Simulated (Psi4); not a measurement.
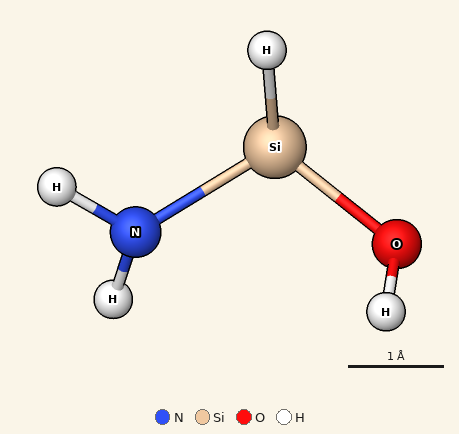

*The input geometry (ball-and-stick view, seen at a tilt).*

Bond lengths as drawn: H–N 1.01 Å, H–O 0.96 Å, H–Si 1.50 Å, N–Si 1.72 Å and O–Si 1.65 Å.

**Run report: SiNH4O, excited-state calculation**

- system: SiNH4O, multiplicity 2
- method: CIS/cc-pCVDZ, UHF (Psi4 1.11)

The geometry comes from this level: PBE0-D4/def2-TZVP.

## Input file (h4nosi.dat)
```python
memory 1.6 GB

molecule m {
  0 2
  N     -0.694900     0.548300    -0.575200
  Si     0.293100     0.159000     0.781300
  O      1.622900    -0.672400     0.270300
  H     -0.355900     1.168100    -1.294800
  H     -1.685800     0.673200    -0.432900
  H     -0.599100    -0.661900     1.664700
  H      1.480900    -1.282400    -0.459000
  units angstrom
  symmetry c1
}

set basis cc-pCVDZ
set reference uhf
set scf_type pk
set save_jk true
set level_shift 1.0
set maxiter 100

from psi4.driver.procrouting.response.scf_response import tdscf_excitations
E, wfn = energy('hf', return_wfn=True)
states = tdscf_excitations(wfn, states=5, tda=True)
print_variables()
```

Machine: 1 thread of Intel Xeon @ 3.00GHz (Skylake/Cascade Lake), 64 GiB of memory available, shared host.

Command:
```bash
psi4 -i h4nosi.dat -o h4nosi.out -n 1
```

## The program's output
```
Psi4 1.11 release

   => Loading Basis Set <=

    Name: CC-PCVDZ
    Role: ORBITAL
    Keyword: BASIS

         ---------------------------------------------------------
                                   SCF
                              UHF Reference
                        1 Threads,   1525 MiB Core
         ---------------------------------------------------------

  ==> Geometry <==

    Molecular point group: c1
    Full point group: C1

    Geometry (in Angstrom), charge = 0, multiplicity = 2:

       Center              X                  Y                   Z               Mass
    ------------   -----------------  -----------------  -----------------  -----------------
         N           -1.069999038298     0.527859626059    -0.859060984054    14.003074004430
         SI          -0.081999038298     0.138559626059     0.497439015946    27.976926534650
         O            1.247800961702    -0.692840373941    -0.013560984054    15.994914619570
         H           -0.730999038298     1.147659626059    -1.578660984054     1.007825032230
         H           -2.060899038298     0.652759626059    -0.716760984054     1.007825032230
         H           -0.974199038298    -0.682340373941     1.380839015946     1.007825032230
         H            1.105800961702    -1.302840373941    -0.742860984054     1.007825032230

  Running in c1 symmetry.

  Rotational constants: A =      0.80838  B =      0.24625  C =      0.19927 [cm^-1]
  Rotational constants: A =  24234.56986  B =   7382.40498  C =   5974.09148 [MHz]
  Nuclear repulsion =  111.033668793337753

  Charge       = 0
  Multiplicity = 2
  Electrons    = 33
  Nalpha       = 17
  Nbeta        = 16

  ==> Algorithm <==

  SCF Algorithm Type is PK.
  DIIS enabled.
  MOM disabled.
  Fractional occupation disabled.
  Guess Type is SAD.
  Energy threshold   = 1.00e-06
  Density threshold  = 1.00e-06
  Integral threshold = 1.00e-12

  ==> Primary Basis <==

  Basis Set: CC-PCVDZ
    Blend: CC-PCVDZ
    Number of shells: 39
    Number of basis functions: 83
    Number of Cartesian functions: 87
    Spherical Harmonics?: true
    Max angular momentum: 2

  ==> Integral Setup <==

  Using in-core PK algorithm.
   Calculation information:
      Number of atoms:                   7
      Number of AO shells:              39
      Number of primitives:            121
      Number of atomic orbitals:        87
      Number of basis functions:        83

      Integral cutoff                 1.00e-12
      Number of threads:                 1

  Performing in-core PK
  Using 12155682 doubles for integral storage.
  We computed 284358 shell quartets total.
  Whereas there are 304590 unique shell quartets.

  ==> DiskJK: Disk-Based J/K Matrices <==

    J tasked:                  Yes
    K tasked:                  Yes
    wK tasked:                  No
    Memory [MiB]:             1144
    Schwarz Cutoff:          1E-12

  Minimum eigenvalue in the overlap matrix is 1.4830352964E-02.
  Reciprocal condition number of the overlap matrix is 3.2930964627E-03.
    Using symmetric orthogonalization.

  ==> Pre-Iterations <==

  SCF Guess: Superposition of Atomic Densities via on-the-fly atomic UHF (no occupation information).

   -------------------------
    Irrep   Nso     Nmo
   -------------------------
     A         83      83
   -------------------------
    Total      83      83
   -------------------------

  ==> Iterations <==

                        Total Energy        Delta E     RMS |[F,P]|

   @UHF iter SAD:  -419.73558526573515   -4.19736e+02   0.00000e+00
   @UHF iter   1:  -420.45937944542038   -7.23794e-01   6.78665e-03 DIIS/ADIIS
   @UHF iter   2:  -420.56023163360186   -1.00852e-01   3.94963e-03 DIIS/ADIIS
   @UHF iter   3:  -420.59942187820042   -3.91902e-02   5.05645e-04 DIIS/ADIIS
   @UHF iter   4:  -420.60095887626301   -1.53700e-03   1.53317e-04 DIIS/ADIIS
   @UHF iter   5:  -420.60110980230633   -1.50926e-04   5.54213e-05 DIIS
   @UHF iter   6:  -420.60113232605352   -2.25237e-05   2.25015e-05 DIIS
   @UHF iter   7:  -420.60113800681319   -5.68076e-06   8.09651e-06 DIIS
   @UHF iter   8:  -420.60113898641225   -9.79599e-07   2.67241e-06 DIIS
   @UHF iter   9:  -420.60113908644394   -1.00032e-07   9.89358e-07 DIIS
  Energy and wave function converged.

  ==> Post-Iterations <==

   @Spin Contamination Metric:   4.222639151E-03
   @S^2 Expected:                7.500000000E-01
   @S^2 Observed:                7.542226392E-01
   @S   Expected:                5.000000000E-01
   @S   Observed:                5.000000000E-01

    Orbital Energies [Eh]
    ---------------------

    Alpha Occupied:

       1A    -68.811872     2A    -20.549526     3A    -15.546112
       4A     -6.155208     5A     -4.266315     6A     -4.259506
       7A     -4.258139     8A     -1.334673     9A     -1.142962
      10A     -0.744492    11A     -0.665410    12A     -0.650623
      13A     -0.549605    14A     -0.535502    15A     -0.486200
      16A     -0.449094    17A     -0.307891

    Alpha Virtual:

      18A      0.169283    19A      0.176414    20A      0.228950
      21A      0.247497    22A      0.248379    23A      0.285649
      24A      0.433688    25A      0.440113    26A      0.513197
      27A      0.537172    28A      0.552477    29A      0.616720
      30A      0.618356    31A      0.737369    32A      0.799329
      33A      0.866411    34A      0.933274    35A      0.953861
      36A      1.038032    37A      1.050020    38A      1.149610
      39A      1.212629    40A      1.314248    41A      1.362338
      42A      1.388031    43A      1.420897    44A      1.444115
      45A      1.594297    46A      1.664031    47A      1.713170
      48A      1.770238    49A      1.787446    50A      1.899081
      51A      2.022033    52A      2.046043    53A      2.197572
      54A      2.277504    55A      2.330668    56A      2.454681
      57A      2.587160    58A      2.603965    59A      2.758663
      60A      3.067884    61A      3.125635    62A      3.202621
      63A      3.295162    64A      3.312544    65A      3.433066
      66A      4.042175    67A      6.993791    68A      7.270071
      69A      7.427572    70A     10.390655    71A     10.396793
      72A     10.402189    73A     10.414952    74A     10.419283
      75A     11.562289    76A     26.686558    77A     30.549304
      78A     31.080049    79A     31.438466    80A     34.540505
      81A     39.266008    82A     39.321732    83A     39.829802

    Beta Occupied:

       1A    -68.805712     2A    -20.547179     3A    -15.541610
       4A     -6.146226     5A     -4.255865     6A     -4.254829
       7A     -4.245960     8A     -1.327879     9A     -1.129689
      10A     -0.718941    11A     -0.659627    12A     -0.641480
      13A     -0.539674    14A     -0.523615    15A     -0.464968
      16A     -0.413206

    Beta Virtual:

      17A      0.087479    18A      0.180474    19A      0.194687
      20A      0.248778    21A      0.250679    22A      0.270129
      23A      0.299844    24A      0.446450    25A      0.498341
      26A      0.536828    27A      0.552741    28A      0.577112
      29A      0.636303    30A      0.655721    31A      0.784950
      32A      0.807264    33A      0.874462    34A      0.937614
      35A      0.961466    36A      1.052607    37A      1.064727
      38A      1.155227    39A      1.222679    40A      1.318051
      41A      1.365497    42A      1.396465    43A      1.425495
      44A      1.448611    45A      1.598883    46A      1.669079
      47A      1.725054    48A      1.779339    49A      1.792464
      50A      1.900993    51A      2.024165    52A      2.049865
      53A      2.206755    54A      2.286493    55A      2.333932
      56A      2.457341    57A      2.595220    58A      2.612049
      59A      2.762081    60A      3.070446    61A      3.129043
      62A      3.205046    63A      3.297252    64A      3.315371
      65A      3.437183    66A      4.044672    67A      7.016386
      68A      7.273958    69A      7.431242    70A     10.395916
      71A     10.400335    72A     10.406508    73A     10.416753
      74A     10.421796    75A     11.573621    76A     26.689898
      77A     30.555480    78A     31.081458    79A     31.439832
      80A     34.542764    81A     39.267267    82A     39.322610
      83A     39.831095

    Final Occupation by Irrep:
              A
    DOCC [    16 ]
    SOCC [     1 ]
    NA   [    17 ]
    NB   [    16 ]

  @UHF Final Energy:  -420.60113908644394

   => Energetics <=

    Nuclear Repulsion Energy =            111.0336687933377533
    One-Electron Energy =                -802.3399956772620953
    Two-Electron Energy =                 270.7051877974804484
    Total Energy =                       -420.6011390864439363

  UHF NO Occupations:
  HONO-2 :   15  A 1.9995653
  HONO-1 :   16  A 1.9985347
  HONO-0 :   17  A 1.0000000
  LUNO+0 :   18  A 0.0014653
  LUNO+1 :   19  A 0.0004347
  LUNO+2 :   20  A 0.0000917
  LUNO+3 :   21  A 0.0000379

Computation Completed

Properties will be evaluated at   0.000000,   0.000000,   0.000000 [a0]

Properties computed using the SCF density matrix

 Multipole Moments:

 ------------------------------------------------------------------------------------
     Multipole            Electronic (a.u.)      Nuclear  (a.u.)        Total (a.u.)
 ------------------------------------------------------------------------------------

 L = 1.  Multiply by 2.5417464519 to convert [e a0] to [Debye]
 Dipole X            :          1.8894384           -2.4866306           -0.5971923
 Dipole Y            :          0.4114750           -0.1750498            0.2364253
 Dipole Z            :          0.9187246           -1.5405283           -0.6218037
 Magnitude           :                                                    0.8939661

 ------------------------------------------------------------------------------------

	total time  =          4 seconds =       0.07 minutes

******************************************************************************************
**********                               WARNING                                **********
**********       The names of excited state variables changed between 1.5       **********
**********     and 1.6. For a quick solution, remove the symmetry specifier     **********
**********   from the variable name. For full details, see 'Notes on Psivars'   **********
**********                        in the documentation.                         **********
******************************************************************************************

         ---------------------------------------------------------
                         TDSCF excitation energies
         ---------------------------------------------------------

  ==> Options <==

     Residual threshold  : 1.0000e-04
     Initial guess       : denominators
     Reference           : UHF
     Solver type         : TDA (Davidson)

  ==> Requested Excitations <==

      5 singlet states with A symmetry

  ==> Seeking the lowest 5 singlet states with A symmetry

                         Generalized Davidson Solver

  ==> Options <==

    Max number of iterations        = 60
    Eigenvector tolerance           = 1.0000e-04
    Max number of expansion vectors = 1000

  => Iterations <=
                           Max[D[value]]     Max[|R|]   # vectors
  DavidsonSolver iter   1:   3.12431e-01  1.18151e-01     20
  DavidsonSolver iter   2:   2.13431e-02  5.16843e-02     25
  DavidsonSolver iter   3:   3.10928e-03  2.35310e-02     30
  DavidsonSolver iter   4:   4.63716e-04  1.20988e-02     35
  DavidsonSolver iter   5:   7.56255e-05  5.33099e-03     40
  DavidsonSolver iter   6:   1.10703e-05  2.05259e-03     45
  DavidsonSolver iter   7:   1.63161e-06  7.77633e-04     50
  DavidsonSolver iter   8:   2.61659e-07  3.21011e-04     55
  DavidsonSolver iter   9:   4.67407e-08  1.63995e-04     57
  DavidsonSolver iter  10:   1.12589e-08  9.13730e-05     59      Converged

******************************************************************************************
**********                               WARNING                                **********
**********  Length-gauge rotatory strengths are **NOT** gauge-origin invariant  **********
******************************************************************************************

                                    Excitation Energy         Total Energy        Oscillator Strength             Rotatory Strength
     #   Sym: GS->ES (Trans)        au              eV              au          au (length)    au (velocity)    au (length)    au (velocity)
    ---- -------------------- --------------- --------------- --------------- --------------- --------------- --------------- ---------------
     1        A->A (1 A)       0.21911         5.96218        -420.38203       0.0558          0.0212         -0.0055         -0.0240
     2        A->A (1 A)       0.23186         6.30935        -420.36927       0.0871          0.0489         -0.0625         -0.0565
     3        A->A (1 A)       0.24397         6.63886        -420.35717       0.0663          0.0317         -0.0240         -0.0312
     4        A->A (1 A)       0.27621         7.51617        -420.32492       0.0204          0.0035          0.0027         -0.0022
     5        A->A (1 A)       0.28838         7.84718        -420.31276       0.0697          0.0422          0.0256          0.0230

Contributing excitations
Only contributions with abs(coeff) > 1.00e-01 will be printed:

Excited State    1 (1 A):   0.21911 au   207.95 nm f = 0.0558
Alpha orbitals:
  Sums of squares: Xssq =  9.862338e-01
     17a (a) ->  18a (a)    0.431667 (18.634%)
     17a (a) ->  19a (a)    0.831760 (69.182%)
     17a (a) ->  20a (a)    0.109658 ( 1.202%)
     17a (a) ->  22a (a)   -0.230460 ( 5.311%)
Beta orbitals:
  Sums of squares: Xssq =  1.376621e-02

Excited State    2 (1 A):   0.23186 au   196.51 nm f = 0.0871
Alpha orbitals:
  Sums of squares: Xssq =  9.833676e-01
     16a (a) ->  18a (a)    0.129592 ( 1.679%)
     17a (a) ->  18a (a)   -0.769880 (59.272%)
     17a (a) ->  19a (a)    0.393550 (15.488%)
     17a (a) ->  20a (a)    0.397079 (15.767%)
     17a (a) ->  23a (a)   -0.105982 ( 1.123%)
Beta orbitals:
  Sums of squares: Xssq =  1.663236e-02

Excited State    3 (1 A):   0.24397 au   186.76 nm f = 0.0663
Alpha orbitals:
  Sums of squares: Xssq =  5.171715e-02
Beta orbitals:
  Sums of squares: Xssq =  9.482828e-01
     15a (b) ->  17a (b)   -0.115466 ( 1.333%)
     16a (b) ->  17a (b)   -0.908833 (82.598%)
     16a (b) ->  18a (b)   -0.171342 ( 2.936%)
     16a (b) ->  19a (b)   -0.157974 ( 2.496%)

Excited State    4 (1 A):   0.27621 au   164.96 nm f = 0.0204
Alpha orbitals:
  Sums of squares: Xssq =  2.624545e-01
     16a (a) ->  18a (a)   -0.250575 ( 6.279%)
     17a (a) ->  20a (a)    0.332643 (11.065%)
     17a (a) ->  22a (a)    0.180633 ( 3.263%)
Beta orbitals:
  Sums of squares: Xssq =  7.375455e-01
     15a (b) ->  17a (b)   -0.775589 (60.154%)
     16a (b) ->  18a (b)    0.242663 ( 5.889%)

Excited State    5 (1 A):   0.28838 au   158.00 nm f = 0.0697
Alpha orbitals:
  Sums of squares: Xssq =  5.127613e-01
     15a (a) ->  18a (a)   -0.101580 ( 1.032%)
     16a (a) ->  18a (a)    0.381237 (14.534%)
     16a (a) ->  22a (a)    0.133617 ( 1.785%)
     17a (a) ->  18a (a)   -0.117384 ( 1.378%)
     17a (a) ->  20a (a)   -0.427401 (18.267%)
     17a (a) ->  22a (a)   -0.307935 ( 9.482%)
Beta orbitals:
  Sums of squares: Xssq =  4.872387e-01
     15a (b) ->  17a (b)   -0.497744 (24.775%)
     15a (b) ->  18a (b)    0.107551 ( 1.157%)
     16a (b) ->  17a (b)    0.184847 ( 3.417%)
     16a (b) ->  18a (b)   -0.387431 (15.010%)
     16a (b) ->  22a (b)   -0.109259 ( 1.194%)

******************************************************************************************
**********                               WARNING                                **********
**********       The names of excited state variables changed between 1.5       **********
**********     and 1.6. For a quick solution, remove the symmetry specifier     **********
**********   from the variable name. For full details, see 'Notes on Psivars'   **********
**********                        in the documentation.                         **********
******************************************************************************************

  Variable Map:
  ----------------------------------------------------------------------------
  "CURRENT ENERGY"           =>    -420.601139086444
  "CURRENT REFERENCE ENERGY" =>    -420.601139086444
  "DD SOLVATION ENERGY"      =>       0.000000000000
  "HF KINETIC ENERGY"        =>     420.457784815422
  "HF POTENTIAL ENERGY"      =>    -841.058923901866
  "HF TOTAL ENERGY"          =>    -420.601139086444
  "HF VIRIAL RATIO"          =>       2.000340948072
  "NUCLEAR REPULSION ENERGY" =>     111.033668793338
  "ONE-ELECTRON ENERGY"      =>    -802.339995677262
  "PCM POLARIZATION ENERGY"  =>       0.000000000000
  "PE ENERGY"                =>       0.000000000000
  "SCF ITERATION ENERGY"     =>    -420.601139086444
  "SCF ITERATIONS"           =>       9.000000000000
  "SCF TOTAL ENERGY"         =>    -420.601139086444
  "TWO-ELECTRON ENERGY"      =>     270.705187797480

  Array Variable Map:
  ----------------------------------------------------------------------------
  "CURRENT DIPOLE"           =>      -0.597192275455 ... -0.621803739606 1 by 3
  "SCF DIPOLE"               =>      -0.597192275455 ... -0.621803739606 1 by 3
  "SCF TOTAL ENERGIES"       =>    -419.735585265735 ... -420.601139086444 1 by 10

    Psi4 run time: 0:00:11.77
```

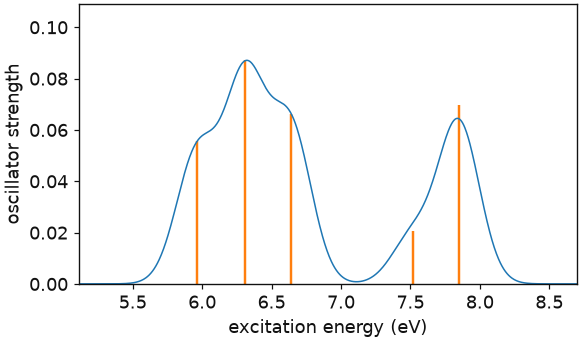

*Computed excitations as sticks (degenerate states added up, dark ones marked on the axis), with a Gaussian envelope of 0.35 eV full width at half maximum, scaled to the tallest.*

Of the 5 states the lowest lies at 5.96 eV (f = 0.056); the strongest line is at 6.31 eV, or 197 nm (f = 0.087).

## Key numbers

| quantity | value |
| --- | --- |
| outcome | converged |
| total energy | −420.601139 hartree |
| basis functions | 83 |
| ⟨S²⟩ | 0.754 |
| lowest excitation | 5.96 eV |
| wall time | 13 s |
| peak memory | 0.36 GiB |

Settings chosen away from the usual ones: level_shift set to 1.0.
